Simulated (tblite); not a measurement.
# Geometry relaxation, with input and output: C2H8Ge

C2H8Ge, SMILES C[CH2][GeH3], computed with GFN2-xTB geometry optimisation, gas phase (tblite 0.8.0).

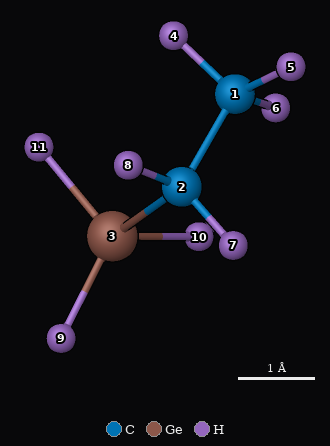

The input geometry (ball-and-stick view, seen at a tilt; atoms are numbered from 1 in the order of the input). Sticks mark near contacts.

The input:
```
{"job": {"xc": "GFN2-xTB", "basis": "xTB", "kind": "relax"}, "charge": 0, "multiplicity": 1}
C     -1.191400     0.546900     0.061000
C     -0.370900    -0.499000    -0.611100
Ge     1.431900    -0.276200     0.285800
H     -0.799600     1.548400    -0.313100
H     -2.285400     0.406000    -0.168400
H     -1.057800     0.524500     1.155600
H     -0.742700    -1.518000    -0.445700
H     -0.310000    -0.263900    -1.632300
H      2.426800    -1.352500    -0.127900
H      1.092700    -0.278300     1.818200
H      1.828100     1.172800    -0.126000
```

The first line tells a small driver script what to run in tblite; the rest is the geometry in Å.

Hardware: 1 CPU thread, shared host.

Launch command:
```bash
OMP_NUM_THREADS=1 python <driver script> task.json out
```

What the program printed:
```
step      E/eV     max force
  0    -278.99311    2.124
  1    -279.13199    0.830
  2    -279.18930    0.618
  3    -279.23101    0.563
  4    -279.26481    0.450
  5    -279.27863    0.273
  6    -279.28967    0.402
  7    -279.30246    0.381
  8    -279.31415    0.341
  9    -279.32247    0.278
 10    -279.32946    0.233
 11    -279.33594    0.255
 12    -279.34180    0.215
 13    -279.34644    0.203
 14    -279.34997    0.177
 15    -279.35339    0.191
 16    -279.35747    0.235
 17    -279.36210    0.216
 18    -279.36621    0.197
 19    -279.36937    0.158
 20    -279.37217    0.143
 21    -279.37517    0.176
 22    -279.37786    0.146
 23    -279.37957    0.107
 24    -279.38051    0.084
 25    -279.38117    0.070
 26    -279.38181    0.073
 27    -279.38236    0.057
 28    -279.38272    0.043
 29    -279.38293    0.043
 30    -279.38310    0.036
 31    -279.38330    0.036
 32    -279.38349    0.035
 33    -279.38361    0.025
 34    -279.38369    0.022
 35    -279.38375    0.021
 36    -279.38383    0.031
 37    -279.38392    0.039
 38    -279.38401    0.031
 39    -279.38407    0.024
 40    -279.38414    0.025
 41    -279.38424    0.032
 42    -279.38435    0.038
 43    -279.38445    0.026
 44    -279.38452    0.024
 45    -279.38457    0.021
 46    -279.38462    0.026
 47    -279.38468    0.023
 48    -279.38472    0.019
 49    -279.38475    0.021
 50    -279.38478    0.025
 51    -279.38484    0.039
 52    -279.38492    0.041
 53    -279.38499    0.024
 54    -279.38502    0.015
 55    -279.38504    0.014
 56    -279.38505    0.017
 57    -279.38507    0.020
 58    -279.38510    0.015
 59    -279.38511    0.006
 60    -279.38511    0.004
```

Trajectory as extended XYZ (Å, eV, eV/Å), 12 frames, from step=0 to step=60:
```
11
Properties=species:S:1:pos:R:3:forces:R:3 step=0 energy=-278.99311
C    -1.1914    0.5469    0.0610   -1.0590   1.2470   0.0150
C    -0.3709   -0.4990   -0.6111    1.2140  -0.7630   1.5670
Ge    1.4319   -0.2762    0.2858   -0.7000   0.2290  -0.1380
H    -0.7996    1.5484   -0.3131   -0.8990  -0.9900   0.5590
H    -2.2854    0.4060   -0.1684    1.0020   0.5120   0.1910
H    -1.0578    0.5245    1.1556   -0.2360   0.0540  -0.3920
H    -0.7427   -1.5180   -0.4457   -0.0510   0.2800  -0.1950
H    -0.3100   -0.2639   -1.6323    0.0690  -0.1460  -1.3760
H     2.4268   -1.3525   -0.1279    0.0130   0.3570   0.2230
H     1.0927   -0.2783    1.8182    0.4780  -0.0550  -0.7740
H     1.8281    1.1728   -0.1260    0.1690  -0.7240   0.3210
11
Properties=species:S:1:pos:R:3:forces:R:3 step=5 energy=-279.27863
C    -1.2079    0.5562    0.0664   -0.1760   0.1800  -0.0340
C    -0.3317   -0.4975   -0.5852   -0.1750  -0.0460  -0.0310
Ge    1.4053   -0.2724    0.2741    0.0420  -0.1300  -0.1590
H    -0.8810    1.5302   -0.2784   -0.0200   0.2610   0.0050
H    -2.2581    0.4519   -0.1720   -0.2060  -0.0940  -0.1030
H    -1.0976    0.5406    1.1477   -0.0990  -0.0570   0.1060
H    -0.7462   -1.4945   -0.4530   -0.0140  -0.0820   0.0980
H    -0.2936   -0.3161   -1.6578    0.0710  -0.0560  -0.0770
H     2.4192   -1.2951   -0.0958    0.1700  -0.0120   0.0110
H     1.1555   -0.2867    1.7381    0.1520  -0.0590   0.1620
H     1.8578    1.0940   -0.0881    0.2550   0.0950   0.0220
11
Properties=species:S:1:pos:R:3:forces:R:3 step=10 energy=-279.32946
C    -1.2518    0.5847    0.0569    0.0700  -0.1940  -0.1030
C    -0.3633   -0.4859   -0.5857    0.0790   0.0460   0.0000
Ge    1.4079   -0.2854    0.2494    0.1790   0.0300   0.1020
H    -0.9319    1.5793   -0.2564   -0.0460  -0.0800  -0.0080
H    -2.2988    0.4526   -0.2022   -0.0360   0.0200  -0.0590
H    -1.1545    0.5350    1.1443   -0.1090  -0.0030  -0.0990
H    -0.7576   -1.4942   -0.4240   -0.0300   0.1850   0.0730
H    -0.2787   -0.3560   -1.6702   -0.1510   0.0700   0.1630
H     2.4721   -1.2832   -0.0864   -0.0520  -0.0200  -0.0770
H     1.2329   -0.3110    1.7350    0.0400  -0.0430   0.0310
H     1.9453    1.0748   -0.0646    0.0560  -0.0100  -0.0230
11
Properties=species:S:1:pos:R:3:forces:R:3 step=16 energy=-279.35747
C    -1.2794    0.5808    0.0398   -0.0620   0.1160   0.0600
C    -0.3491   -0.4656   -0.5655   -0.0600   0.0690   0.0990
Ge    1.4491   -0.2825    0.2577   -0.1990   0.1210   0.0340
H    -0.9742    1.5850   -0.2579    0.0010  -0.0580   0.0420
H    -2.3208    0.4426   -0.2629    0.1740  -0.0590  -0.0410
H    -1.2353    0.5234    1.1293   -0.0600   0.0430  -0.0630
H    -0.7634   -1.4540   -0.3697    0.1050  -0.1080   0.0260
H    -0.3096   -0.3492   -1.6484    0.0780   0.0060  -0.0110
H     2.4797   -1.2900   -0.1178   -0.0040  -0.1190  -0.1010
H     1.2999   -0.3429    1.7494    0.0290  -0.0020  -0.0520
H     2.0248    1.0629   -0.0579   -0.0010  -0.0090   0.0080
11
Properties=species:S:1:pos:R:3:forces:R:3 step=21 energy=-279.37517
C    -1.3053    0.5909    0.0393   -0.0090  -0.0330  -0.0430
C    -0.3470   -0.4423   -0.5296    0.0950  -0.0750  -0.0060
Ge    1.4527   -0.2661    0.2614    0.1590  -0.0710  -0.0260
H    -1.0026    1.5929   -0.2521    0.0280   0.0720   0.0440
H    -2.3066    0.4142   -0.3397   -0.1620   0.0380   0.0010
H    -1.3286    0.5347    1.1251   -0.0220   0.0340   0.0340
H    -0.7222   -1.4450   -0.3156    0.0070  -0.0180  -0.0220
H    -0.3063   -0.3404   -1.6151    0.0620  -0.0410   0.0030
H     2.4394   -1.3122   -0.1779   -0.1300   0.0320  -0.0230
H     1.3636   -0.3680    1.7496    0.0010   0.0190   0.0330
H     2.0845    1.0521   -0.0493   -0.0300   0.0450   0.0030
11
Properties=species:S:1:pos:R:3:forces:R:3 step=27 energy=-279.38236
C    -1.3181    0.5906    0.0343    0.0290  -0.0290  -0.0190
C    -0.3361   -0.4406   -0.5144   -0.0390   0.0080  -0.0130
Ge    1.4685   -0.2612    0.2672   -0.0560   0.0030  -0.0090
H    -1.0072    1.5973   -0.2412   -0.0020  -0.0100   0.0010
H    -2.3191    0.4196   -0.3610    0.0250   0.0200   0.0080
H    -1.3662    0.5417    1.1222    0.0050  -0.0310  -0.0390
H    -0.7022   -1.4486   -0.3031   -0.0060   0.0310   0.0030
H    -0.2801   -0.3510   -1.6024    0.0130  -0.0040   0.0510
H     2.4002   -1.3278   -0.2147   -0.0030   0.0070  -0.0070
H     1.3889   -0.3698    1.7557    0.0370   0.0060   0.0210
H     2.0932    1.0606   -0.0464   -0.0040  -0.0010   0.0010
11
Properties=species:S:1:pos:R:3:forces:R:3 step=32 energy=-279.38349
C    -1.3215    0.5904    0.0297   -0.0170   0.0200   0.0070
C    -0.3377   -0.4386   -0.5093    0.0090  -0.0090   0.0070
Ge    1.4658   -0.2595    0.2701    0.0110   0.0140   0.0300
H    -1.0102    1.5983   -0.2392    0.0180   0.0030   0.0130
H    -2.3201    0.4252   -0.3717   -0.0010  -0.0070  -0.0220
H    -1.3791    0.5320    1.1153    0.0030   0.0050   0.0130
H    -0.7030   -1.4444   -0.2943   -0.0210  -0.0220   0.0000
H    -0.2708   -0.3546   -1.5947   -0.0040   0.0000  -0.0330
H     2.3881   -1.3270   -0.2269    0.0070   0.0000  -0.0030
H     1.4120   -0.3705    1.7614    0.0140   0.0020  -0.0090
H     2.0982    1.0594   -0.0444   -0.0190  -0.0060  -0.0040
11
Properties=species:S:1:pos:R:3:forces:R:3 step=38 energy=-279.38401
C    -1.3208    0.5904    0.0293    0.0060   0.0040   0.0000
C    -0.3394   -0.4423   -0.5095    0.0030  -0.0030   0.0120
Ge    1.4632   -0.2594    0.2749    0.0080  -0.0210  -0.0220
H    -1.0016    1.5976   -0.2327    0.0060   0.0040  -0.0090
H    -2.3175    0.4291   -0.3790    0.0050   0.0140   0.0050
H    -1.3797    0.5305    1.1152   -0.0210  -0.0120  -0.0060
H    -0.7115   -1.4468   -0.2966    0.0050  -0.0020  -0.0010
H    -0.2688   -0.3577   -1.5961   -0.0040   0.0020   0.0180
H     2.3872   -1.3236   -0.2288    0.0040   0.0090   0.0060
H     1.4238   -0.3680    1.7659   -0.0040  -0.0020  -0.0010
H     2.0867    1.0610   -0.0467   -0.0090   0.0070  -0.0040
11
Properties=species:S:1:pos:R:3:forces:R:3 step=43 energy=-279.38445
C    -1.3200    0.5917    0.0295   -0.0060  -0.0060  -0.0010
C    -0.3401   -0.4458   -0.5028   -0.0070  -0.0020  -0.0070
Ge    1.4649   -0.2631    0.2749   -0.0090   0.0210   0.0130
H    -0.9913    1.5977   -0.2271    0.0080  -0.0070   0.0120
H    -2.3123    0.4387   -0.3916   -0.0100   0.0100  -0.0120
H    -1.3974    0.5269    1.1136    0.0080   0.0010   0.0030
H    -0.7162   -1.4496   -0.2950    0.0040  -0.0010   0.0230
H    -0.2692   -0.3603   -1.5890    0.0100   0.0030  -0.0060
H     2.3916   -1.3208   -0.2329    0.0150  -0.0040  -0.0050
H     1.4382   -0.3690    1.7675   -0.0090  -0.0050  -0.0180
H     2.0736    1.0642   -0.0509   -0.0030  -0.0100  -0.0020
11
Properties=species:S:1:pos:R:3:forces:R:3 step=49 energy=-279.38475
C    -1.3204    0.5912    0.0292    0.0050   0.0080   0.0010
C    -0.3422   -0.4490   -0.5008    0.0020   0.0000   0.0010
Ge    1.4639   -0.2640    0.2738    0.0020   0.0090   0.0070
H    -0.9813    1.5954   -0.2195    0.0040   0.0090   0.0030
H    -2.3112    0.4494   -0.4006    0.0090  -0.0010   0.0020
H    -1.4043    0.5236    1.1128   -0.0030  -0.0100  -0.0020
H    -0.7185   -1.4516   -0.2883   -0.0010  -0.0030  -0.0020
H    -0.2676   -0.3629   -1.5867   -0.0110  -0.0170  -0.0040
H     2.3985   -1.3161   -0.2342   -0.0040   0.0040  -0.0050
H     1.4409   -0.3708    1.7653   -0.0080  -0.0020   0.0000
H     2.0639    1.0656   -0.0550    0.0060   0.0030   0.0000
11
Properties=species:S:1:pos:R:3:forces:R:3 step=54 energy=-279.38502
C    -1.3181    0.5926    0.0287    0.0040  -0.0050  -0.0020
C    -0.3428   -0.4520   -0.4985   -0.0010  -0.0040  -0.0040
Ge    1.4635   -0.2614    0.2732   -0.0020   0.0040  -0.0040
H    -0.9689    1.5965   -0.2079    0.0010   0.0000   0.0010
H    -2.3053    0.4609   -0.4117   -0.0010   0.0020  -0.0030
H    -1.4139    0.5154    1.1106    0.0020   0.0000   0.0020
H    -0.7195   -1.4530   -0.2788   -0.0020  -0.0010   0.0040
H    -0.2721   -0.3759   -1.5856   -0.0040   0.0010   0.0000
H     2.4012   -1.3075   -0.2396    0.0020  -0.0090  -0.0020
H     1.4383   -0.3746    1.7644    0.0020   0.0090  -0.0060
H     2.0592    1.0696   -0.0588    0.0000   0.0030   0.0150
11
Properties=species:S:1:pos:R:3:forces:R:3 step=60 energy=-279.38511
C    -1.3168    0.5923    0.0285   -0.0020   0.0010   0.0000
C    -0.3435   -0.4539   -0.4990   -0.0010   0.0020   0.0000
Ge    1.4635   -0.2609    0.2710    0.0000   0.0000   0.0020
H    -0.9648    1.5961   -0.2048    0.0030  -0.0020  -0.0010
H    -2.3034    0.4649   -0.4145   -0.0020  -0.0010   0.0010
H    -1.4147    0.5128    1.1101    0.0000   0.0010  -0.0010
H    -0.7207   -1.4539   -0.2755    0.0020   0.0010  -0.0010
H    -0.2753   -0.3797   -1.5863   -0.0020  -0.0020   0.0000
H     2.4021   -1.3073   -0.2411    0.0000   0.0010   0.0000
H     1.4375   -0.3722    1.7621    0.0010  -0.0010  -0.0010
H     2.0577    1.0725   -0.0543   -0.0010  -0.0010   0.0010
```

Results in brief:

| quantity | value |
| --- | --- |
| outcome | converged |
| total energy | −279.3851 eV |
| peak memory | 0.17 GiB |

Run time: the GFN2-xTB geometry optimisation behind this (11 atoms in its input) took 0.14 s of wall time on one thread of Intel Xeon 6985P-C. The machine was shared with other jobs, which can slow a run.
